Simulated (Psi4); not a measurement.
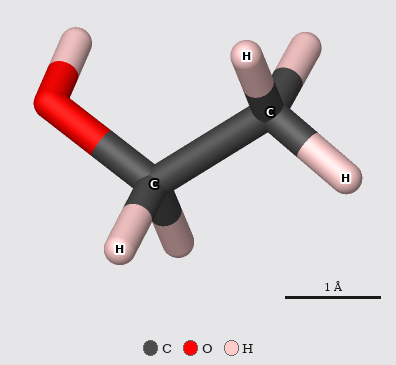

**Figure 1.** The structure as given in the input (stick view, seen at a tilt). Bond lengths as drawn: C–C 1.51 Å, C–H 1.09 to 1.10 Å, C–O 1.41 Å and H–O 0.96 Å.

**C₂H₆O (charge +1): single-point calculation**

System: C₂H₆O, charge +1, multiplicity 2.
Method: B2PLYP/cc-pVDZ, UKS (Psi4 1.11).

The geometry is that of the parent species in another charge or spin state. The geometry comes from this level: PBE0-D4/def2-TZVP.

### Output
```
Psi4 1.11 release

   => Loading Basis Set <=

    Name: CC-PVDZ
    Role: ORBITAL
    Keyword: BASIS

         ---------------------------------------------------------
                                   SCF
                              UKS Reference
                        1 Threads,   1525 MiB Core
         ---------------------------------------------------------

  ==> Geometry <==

    Molecular point group: c1
    Full point group: C1

    Geometry (in Angstrom), charge = 1, multiplicity = 2:

       Center              X                  Y                   Z               Mass
    ------------   -----------------  -----------------  -----------------  -----------------
         C           -0.536400000000     0.571600000000    -0.468400000000    12.000000000000
         C            0.307400000000    -0.600000000000    -0.015300000000    12.000000000000
         O            1.205500000000    -0.261400000000     1.021600000000    15.994914619570
         H           -1.182000000000     0.285400000000    -1.302900000000     1.007825032230
         H            0.097600000000     1.400900000000    -0.789000000000     1.007825032230
         H           -1.181600000000     0.928100000000     0.340800000000     1.007825032230
         H            0.932300000000    -0.956600000000    -0.837500000000     1.007825032230
         H           -0.337800000000    -1.437600000000     0.285600000000     1.007825032230
         H            0.695000000000     0.069600000000     1.765000000000     1.007825032230

  Running in c1 symmetry.

  Rotational constants: A =      1.13721  B =      0.27106  C =      0.24353 [cm^-1]
  Rotational constants: A =  34092.75285  B =   8126.19460  C =   7300.92139 [MHz]
  Nuclear repulsion =   81.967640095839926

  Charge       = 1
  Multiplicity = 2
  Electrons    = 25
  Nalpha       = 13
  Nbeta        = 12

  ==> Algorithm <==

  SCF Algorithm Type is PK.
  DIIS enabled.
  MOM disabled.
  Fractional occupation disabled.
  Guess Type is SAD.
  Energy threshold   = 1.00e-09
  Density threshold  = 1.00e-08
  Integral threshold = 1.00e-12

  ==> Primary Basis <==

  Basis Set: CC-PVDZ
    Blend: CC-PVDZ
    Number of shells: 36
    Number of basis functions: 72
    Number of Cartesian functions: 75
    Spherical Harmonics?: true
    Max angular momentum: 2

  ==> DFT Potential <==

   => LibXC <=

    Version 7.1.2

   => Composite Functional: B2PLYP <=

    B2PLYP Double Hybrid Exchange-Correlation Functional

    Deriv               =              1
    GGA                 =           TRUE
    Meta                =          FALSE

    Exchange Hybrid     =           TRUE
    MP2 Hybrid          =           TRUE

   => Exchange Functionals <=

    0.4700     XC_GGA_X_B88

   => Exact (HF) Exchange <=

    0.5300               HF

   => Correlation Functionals <=

    0.7300     XC_GGA_C_LYP

   => MP2 Correlation <=

    0.2700       MP2

   => LibXC Density Thresholds  <==

    XC_GGA_C_LYP:  1.00E-14
    XC_GGA_X_B88:  1.00E-15

   => Molecular Quadrature <=

    Radial Scheme          =       TREUTLER
    Pruning Scheme         =           NONE
    Nuclear Scheme         =       TREUTLER

    Blocking Scheme        =         OCTREE
    BS radius alpha        =              1
    Pruning alpha          =              1
    Radial Points          =             99
    Spherical Points       =            590
    Total Points           =         497108
    Total Blocks           =           3547
    Max Points             =            256
    Max Functions          =             72
    Weights Tolerance      =       1.00E-15

  ==> Integral Setup <==

  Using in-core PK algorithm.
   Calculation information:
      Number of atoms:                   9
      Number of AO shells:              36
      Number of primitives:             96
      Number of atomic orbitals:        75
      Number of basis functions:        72

      Integral cutoff                 1.00e-12
      Number of threads:                 1

  Performing in-core PK
  Using 6909012 doubles for integral storage.
  We computed 221971 shell quartets total.
  Whereas there are 222111 unique shell quartets.

  ==> DiskJK: Disk-Based J/K Matrices <==

    J tasked:                  Yes
    K tasked:                  Yes
    wK tasked:                  No
    Memory [MiB]:              205
    Schwarz Cutoff:          1E-12

  Cached 50.0% of DFT collocation blocks in 0.484 [GiB].

  Minimum eigenvalue in the overlap matrix is 6.3051516730E-03.
  Reciprocal condition number of the overlap matrix is 1.1418271675E-03.
    Using symmetric orthogonalization.

  ==> Pre-Iterations <==

  SCF Guess: Superposition of Atomic Densities via on-the-fly atomic UHF (no occupation information).

   -------------------------
    Irrep   Nso     Nmo
   -------------------------
     A         72      72
   -------------------------
    Total      72      72
   -------------------------

  ==> Iterations <==

                        Total Energy        Delta E     RMS |[F,P]|

   @UKS iter SAD:  -154.14191294623330   -1.54142e+02   0.00000e+00
   @UKS iter   1:  -154.25102505350461   -1.09112e-01   5.45178e-03 ADIIS/DIIS
   @UKS iter   2:  -154.30323761967315   -5.22126e-02   3.70277e-03 ADIIS/DIIS
   @UKS iter   3:  -154.34194903824479   -3.87114e-02   7.37025e-04 ADIIS/DIIS
   @UKS iter   4:  -154.34518394069349   -3.23490e-03   3.79460e-04 ADIIS/DIIS
   @UKS iter   5:  -154.34700815862632   -1.82422e-03   3.52182e-04 ADIIS/DIIS
   @UKS iter   6:  -154.34844473740043   -1.43658e-03   1.55391e-04 ADIIS/DIIS
   @UKS iter   7:  -154.34920695862382   -7.62221e-04   8.31958e-05 DIIS
   @UKS iter   8:  -154.34937638423935   -1.69426e-04   5.67701e-05 DIIS
   @UKS iter   9:  -154.34947401996467   -9.76357e-05   3.41568e-05 DIIS
   @UKS iter  10:  -154.34952161494789   -4.75950e-05   1.85248e-05 DIIS
   @UKS iter  11:  -154.34953105943646   -9.44449e-06   5.56877e-06 DIIS
   @UKS iter  12:  -154.34953193922001   -8.79784e-07   1.95027e-06 DIIS
   @UKS iter  13:  -154.34953199789180   -5.86718e-08   4.96804e-07 DIIS
   @UKS iter  14:  -154.34953200226815   -4.37635e-09   1.90568e-07 DIIS
   @UKS iter  15:  -154.34953200259278   -3.24633e-10   8.43740e-08 DIIS
   @UKS iter  16:  -154.34953200263934   -4.65548e-11   4.41350e-08 DIIS
   @UKS iter  17:  -154.34953200265051   -1.11697e-11   9.61497e-09 DIIS
  Energy and wave function converged.

  ==> Post-Iterations <==

   Electrons on quadrature grid:
      Nalpha   =   12.9999996380 ; deviation = -3.620e-07
      Nbeta    =   11.9999996597 ; deviation = -3.403e-07
      Ntotal   =   24.9999992977 ; deviation = -7.023e-07

   @Spin Contamination Metric:   7.243932252E-03
   @S^2 Expected:                7.500000000E-01
   @S^2 Observed:                7.572439323E-01
   @S   Expected:                5.000000000E-01
   @S   Observed:                5.000000000E-01

    Orbital Energies [Eh]
    ---------------------

    Alpha Occupied:

       1A    -20.186014     2A    -10.950088     3A    -10.855370
       4A     -1.584270     5A     -1.139617     6A     -1.014933
       7A     -0.921207     8A     -0.879053     9A     -0.841949
      10A     -0.747099    11A     -0.692240    12A     -0.674944
      13A     -0.648690

    Alpha Virtual:

      14A     -0.146862    15A     -0.074464    16A     -0.044152
      17A     -0.039295    18A     -0.009510    19A      0.012496
      20A      0.012627    21A      0.068011    22A      0.257059
      23A      0.274815    24A      0.294472    25A      0.321345
      26A      0.357771    27A      0.411748    28A      0.446859
      29A      0.485963    30A      0.509447    31A      0.528833
      32A      0.537390    33A      0.581597    34A      0.694064
      35A      0.709879    36A      0.778731    37A      0.802366
      38A      0.831969    39A      0.941007    40A      1.049481
      41A      1.077328    42A      1.134997    43A      1.224161
      44A      1.311442    45A      1.320291    46A      1.423672
      47A      1.461930    48A      1.487052    49A      1.497617
      50A      1.525659    51A      1.540076    52A      1.579008
      53A      1.605190    54A      1.641886    55A      1.716550
      56A      1.823414    57A      1.832650    58A      1.898523
      59A      1.936646    60A      2.034641    61A      2.097041
      62A      2.124159    63A      2.305840    64A      2.342228
      65A      2.389841    66A      2.430156    67A      2.452725
      68A      2.676879    69A      2.776239    70A      2.823026
      71A      3.030163    72A      3.474226

    Beta Occupied:

       1A    -20.157302     2A    -10.950087     3A    -10.853010
       4A     -1.506108     5A     -1.120990     6A     -1.000241
       7A     -0.885086     8A     -0.829501     9A     -0.756894
      10A     -0.699539    11A     -0.671381    12A     -0.646014

    Beta Virtual:

      13A     -0.404970    14A     -0.139221    15A     -0.069151
      16A     -0.039952    17A     -0.035902    18A     -0.003337
      19A      0.014129    20A      0.016911    21A      0.075694
      22A      0.262817    23A      0.283248    24A      0.299635
      25A      0.327574    26A      0.370452    27A      0.418066
      28A      0.456068    29A      0.495764    30A      0.512910
      31A      0.532276    32A      0.540498    33A      0.584896
      34A      0.702682    35A      0.748865    36A      0.788554
      37A      0.811028    38A      0.880449    39A      0.948447
      40A      1.064920    41A      1.083123    42A      1.144340
      43A      1.229699    44A      1.316429    45A      1.321138
      46A      1.434021    47A      1.468808    48A      1.491979
      49A      1.507124    50A      1.530318    51A      1.544836
      52A      1.582154    53A      1.612719    54A      1.653755
      55A      1.725413    56A      1.826041    57A      1.847410
      58A      1.908644    59A      1.946848    60A      2.043392
      61A      2.102371    62A      2.128960    63A      2.316404
      64A      2.343959    65A      2.395478    66A      2.434023
      67A      2.457391    68A      2.742649    69A      2.837782
      70A      2.877417    71A      3.053696    72A      3.496406

    Final Occupation by Irrep:
              A
    DOCC [    12 ]
    SOCC [     1 ]
    NA   [    13 ]
    NB   [    12 ]

  @UKS Final Energy:  -154.34953200265051

   => Energetics <=

    Nuclear Repulsion Energy =             81.9676400958399256
    One-Electron Energy =                -364.0763757099583700
    Two-Electron Energy =                 137.9747012668315733
    DFT Exchange-Correlation Energy =     -10.2154976553635919
    Empirical Dispersion Energy =           0.0000000000000000
    VV10 Nonlocal Energy =                  0.0000000000000000
    Total Energy =                       -154.3495320026505055

  UHF NO Occupations:
  HONO-2 :   11  A 1.9991579
  HONO-1 :   12  A 1.9980322
  HONO-0 :   13  A 1.0000000
  LUNO+0 :   14  A 0.0019678
  LUNO+1 :   15  A 0.0008421
  LUNO+2 :   16  A 0.0003885
  LUNO+3 :   17  A 0.0002508

Computation Completed

Properties will be evaluated at   0.000000,   0.000000,   0.000000 [a0]

Properties computed using the SCF density matrix

 Multipole Moments:

 ------------------------------------------------------------------------------------
     Multipole            Electronic (a.u.)      Nuclear  (a.u.)        Total (a.u.)
 ------------------------------------------------------------------------------------

 L = 1.  Multiply by 2.5417464519 to convert [e a0] to [Debye]
 Dipole X            :        -13.4428722           13.7827175            0.3398453
 Dipole Y            :          3.3850310           -3.7261620           -0.3411310
 Dipole Z            :         -7.9800470            8.9433179            0.9632709
 Magnitude           :                                                    1.0769197

 ------------------------------------------------------------------------------------

	total time  =         36 seconds =       0.60 minutes

   => Loading Basis Set <=

    Name: (CC-PVDZ AUX)
    Role: RIFIT
    Keyword: DF_BASIS_MP2

	 --------------------------------------------------------
	                          DF-MP2
	      2nd-Order Density-Fitted Moller-Plesset Theory
	              UMP2 Wavefunction,   1 Threads

	 --------------------------------------------------------

	 --------------------------------------------------------
	                 NBF =    72, NAUX =   252
	 --------------------------------------------------------
	   CLASS    FOCC     OCC    AOCC    AVIR     VIR    FVIR
	   ALPHA       3      13      10      59      59       0
	    BETA       3      12       9      60      60       0
	 --------------------------------------------------------

	-----------------------------------------------------------
	 ==================> DF-MP2 Energies <====================
	-----------------------------------------------------------
	 Reference Energy          =    -154.3495320026505055 [Eh]
	 Singles Energy            =      -0.0000000000000000 [Eh]
	 Same-Spin Energy          =      -0.1301455024889088 [Eh]
	 Opposite-Spin Energy      =      -0.4151933388706809 [Eh]
	 Correlation Energy        =      -0.5453388413595897 [Eh]
	 Total Energy              =    -154.8948708440100859 [Eh]
	-----------------------------------------------------------
	 ================> DF-SCS-MP2 Energies <==================
	-----------------------------------------------------------
	 SCS Same-Spin Scale       =       0.3333333333333333 [-]
	 SCS Opposite-Spin Scale   =       1.2000000000000000 [-]
	 SCS Same-Spin Energy      =      -0.0433818341629696 [Eh]
	 SCS Opposite-Spin Energy  =      -0.4982320066448171 [Eh]
	 SCS Correlation Energy    =      -0.5416138408077866 [Eh]
	 SCS Total Energy          =    -154.8911458434583039 [Eh]
	-----------------------------------------------------------

    B2PLYP Energy Summary
    ---------------------
    DFT Reference Energy                  =  -154.3495320026505055
    Scaled MP2 Correlation                =    -0.1472414871670892
    @Final double-hybrid DFT total energy =  -154.4967734898175991

	total time  =          0 seconds =       0.00 minutes

    Psi4 run time: 0:00:36.49
```

This output came from the following input.

### Input file (job.dat)
```
memory 1.6 GB

molecule system {
  1 2
  C     -0.536400     0.571600    -0.468400
  C      0.307400    -0.600000    -0.015300
  O      1.205500    -0.261400     1.021600
  H     -1.182000     0.285400    -1.302900
  H      0.097600     1.400900    -0.789000
  H     -1.181600     0.928100     0.340800
  H      0.932300    -0.956600    -0.837500
  H     -0.337800    -1.437600     0.285600
  H      0.695000     0.069600     1.765000
  symmetry c1
  no_reorient
  no_com
}

set {
  reference            uks
  puream               true
  e_convergence        1e-09
  d_convergence        1e-08
  scf_type             pk
  dft_radial_points    99
  dft_spherical_points 590
  num_frozen_docc      3
  maxiter              100
}

result = energy('b2plyp/cc-pVDZ')
```

Launch command:
```bash
psi4 job.dat job.out -n 1
```

### Results in brief

```json
{"quantity": "outcome", "value": "converged"}
{"quantity": "total energy", "value": "−154.496773 hartree"}
{"quantity": "SCF energy", "value": "−154.349532 hartree"}
{"quantity": "basis functions", "value": "72"}
{"quantity": "⟨S²⟩", "value": "0.757"}
{"quantity": "hardware", "value": "1 thread of Intel Xeon @ 3.00GHz (Skylake/Cascade Lake), 12 GiB of memory available, shared host"}
{"quantity": "wall time", "value": "38 s"}
{"quantity": "peak memory", "value": "0.82 GiB"}
```
